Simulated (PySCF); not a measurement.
Geometry relaxation, with input and output: H$_{2}$S

The run: geometry relaxation of H$_{2}$S (hydrogen sulfide). Method and program: PBE0-D3(BJ)/def2-SVP geometry optimisation, gas phase (PySCF 2.14.0).

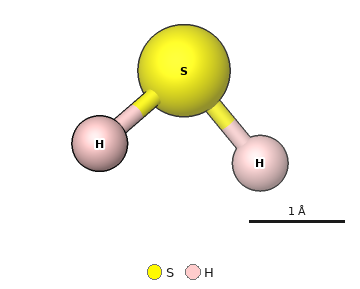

Fig. 1: The input geometry (ball-and-stick view, seen at a tilt).

### Summary

| quantity | value |
| --- | --- |
| outcome | converged |
| total energy | −399.120984 hartree |
| dipole moment | 1.35 D |
| point group | C2v |
| hardware | 1 CPU thread, shared host |
| wall time | 2.3 s |
| peak memory | 0.23 GiB |

### The input
```
{"job": {"xc": "PBE0", "basis": "def2-SVP", "d3": "d3bj", "grid": 1, "shake": 0.01, "kind": "geom"}, "charge": 0, "multiplicity": 1}
S     -0.008700     0.585130     0.001540
H     -0.941380    -0.362620    -0.013490
H      0.956100    -0.257450    -0.007220
```

The first line tells a small driver script what to run in PySCF; the rest is the geometry in Å.

Run as:
```bash
OMP_NUM_THREADS=1 python <driver script> task.json out
```

### What the program printed
```
step   0  E = -399.11819325  max force = 0.036685
step   1  E = -399.12051286  max force = 0.011779
step   2  E = -399.12096448  max force = 0.002432
step   3  E = -399.12098347  max force = 0.000222
step   4  E = -399.12098363  max force = 0.000008
optimisation converged
```

### Trajectory as extended XYZ (Å, eV, eV/Å), 5 frames, from step=0 to step=4
```
3
Properties=species:S:1:pos:R:3:forces:R:3 step=0 energy=-10860.55922
S    -0.0087    0.5851    0.0015   -1.2765   1.8864   0.0221
H    -0.9414   -0.3626   -0.0135   -0.3307  -0.4107  -0.0064
H     0.9561   -0.2575   -0.0072    1.6072  -1.4757  -0.0158
3
Properties=species:S:1:pos:R:3:forces:R:3 step=1 energy=-10860.62234
S    -0.0443    0.5634    0.0285    0.4934  -0.6057  -0.0147
H    -0.9868   -0.4085    0.0066    0.0849   0.0853   0.0018
H     0.9794   -0.3625    0.0051   -0.5783   0.5204   0.0130
3
Properties=species:S:1:pos:R:3:forces:R:3 step=2 energy=-10860.63463
S    -0.0367    0.5569    0.0284    0.1179  -0.1251  -0.0028
H    -0.9795   -0.4082    0.0066   -0.0035   0.0091   0.0001
H     0.9645   -0.3563    0.0053   -0.1144   0.1160   0.0027
3
Properties=species:S:1:pos:R:3:forces:R:3 step=3 energy=-10860.63515
S    -0.0343    0.5543    0.0284   -0.0114   0.0101   0.0006
H    -0.9798   -0.4079    0.0066    0.0015   0.0003  -0.0001
H     0.9624   -0.3540    0.0053    0.0099  -0.0104  -0.0005
3
Properties=species:S:1:pos:R:3:forces:R:3 step=4 energy=-10860.63515
S    -0.0344    0.5545    0.0285    0.0004  -0.0002   0.0003
H    -0.9797   -0.4078    0.0066   -0.0002   0.0000  -0.0001
H     0.9625   -0.3543    0.0052   -0.0002   0.0001  -0.0002
```

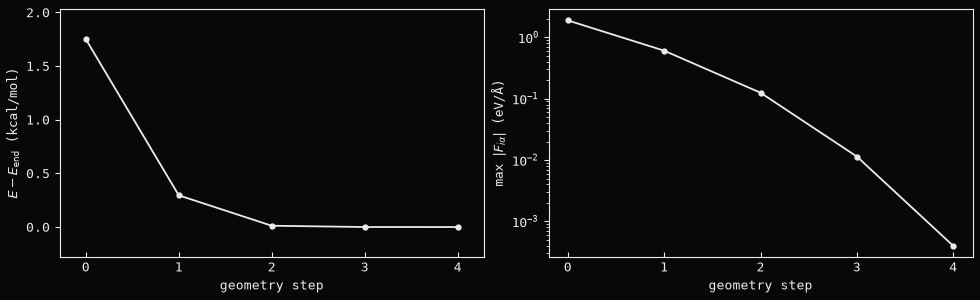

Fig. 2: Progress of the relaxation, step by step (steps are counted from 0).

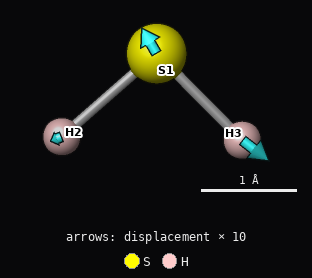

Fig. 3: The starting structure with the displacements as teal arrows, magnified 10 times (ball-and-stick view, seen at a tilt). The two geometries are laid on each other by the best rigid fit. After 4 geometry steps the energy has fallen by 1.75 kcal/mol. The largest force component goes from 1.9 to 0.0004 eV/Å. The largest move after the best rigid fit is that of H3, 0.037 Å. Largest moves by element: H 0.037 Å, S 0.032 Å. Among the contacts that change: S1–H3 1.281 → 1.349 Å, S1–H2 1.330 → 1.349 Å. (Atoms are counted from 1 in the order of the input.)

Hardware: one thread of Arm Neoverse N1. The machine was shared with other jobs.
